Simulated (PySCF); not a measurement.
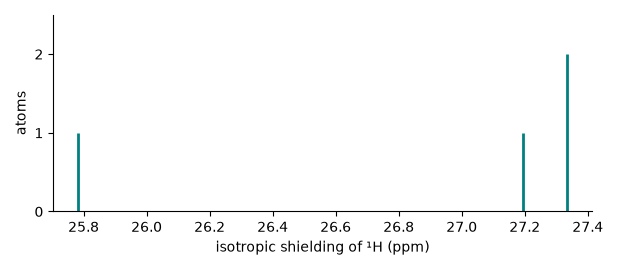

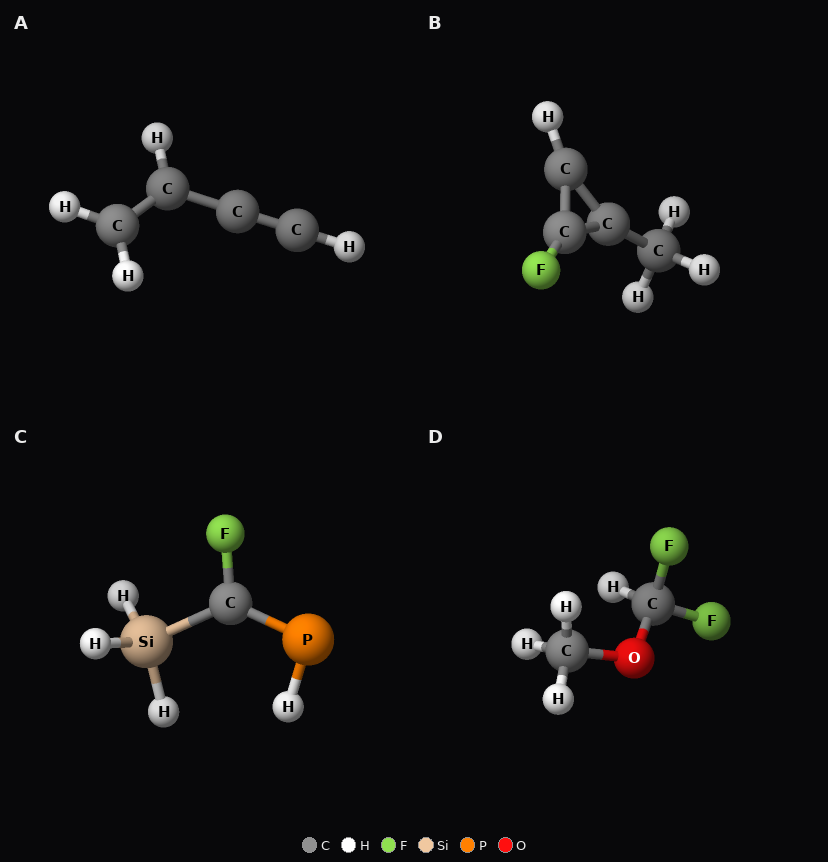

The sticks are computed shieldings of one of the molecules, for one fixed geometry (GFN2-xTB) with near-equal lines merged to their mean. Low shielding means a high chemical shift. Method: GIAO PBE0/pcSseg-1 NMR shielding, non-relativistic, gas phase (PySCF 2.14.0).

Match the spectrum to a structure.

C, `[H]/P=C(/F)[SiH3]`. Its 4 H atoms give lines at 25.78, 27.19, 27.34 (2 atoms) ppm.

The geometry is semi-empirical. Around P, Si such bond lengths and angles can be off by a tenth of an ångström or more and by several degrees, and values that hang on the shape move with them.

Cost: 4 timed runs behind this (PBE0/pcSseg-1 NMR shielding; inputs of 8 to 9 atoms) needed 14 to 19 s of wall time each, on one thread (processor not recorded).
